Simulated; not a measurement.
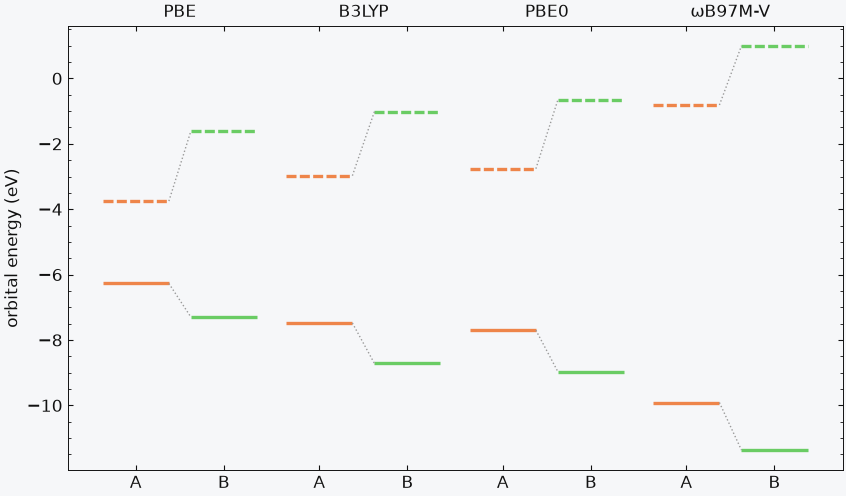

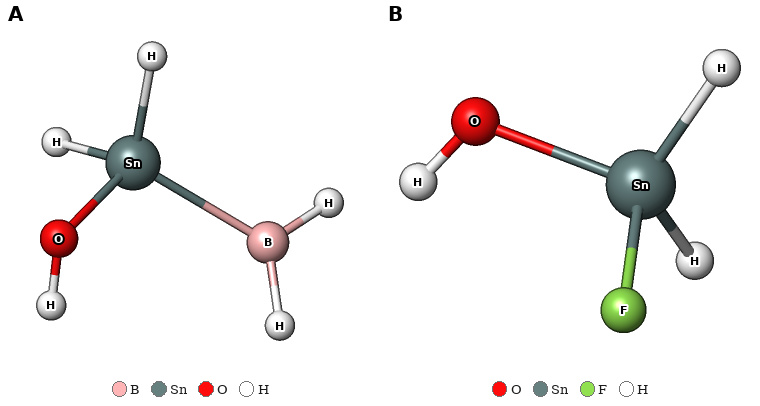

One change: A, BSnH₅O (SMILES [BH2][SnH2][OH]), becomes B, SnH₃OF (SMILES [OH][SnH2][F]). BH₂ on Sn is replaced by F. HOMO (solid) and LUMO (dashed) computed in def2-TZVPP at PBE0-D4/def2-TZVP geometries, both minima by their frequencies, gas phase. Empty levels above zero depend strongly on the basis.

Q: What does the change do to HOMO and LUMO?

A: PBE: the HOMO falls by 1.03 eV, the LUMO rises by 2.15 eV, and the separation goes from 2.52 to 5.69 eV. B3LYP: the HOMO falls by 1.24 eV, the LUMO rises by 1.96 eV, and the separation goes from 4.51 to 7.70 eV. PBE0: the HOMO falls by 1.27 eV, the LUMO rises by 2.11 eV, and the separation goes from 4.94 to 8.32 eV. ωB97M-V: the HOMO falls by 1.45 eV, the LUMO rises by 1.81 eV, and the separation goes from 9.10 to 12.36 eV.

Q: Do the functionals agree on the effect?

A: They agree on the direction for both levels; the HOMO shift lies between −1.45 and −1.03 eV and the LUMO shift between 1.81 and 2.15 eV, while the separations themselves differ by up to 6.7 eV between functionals.

Caveats: core potentials past krypton; spin-orbit coupling is left out, and with Sn it can shift these values.
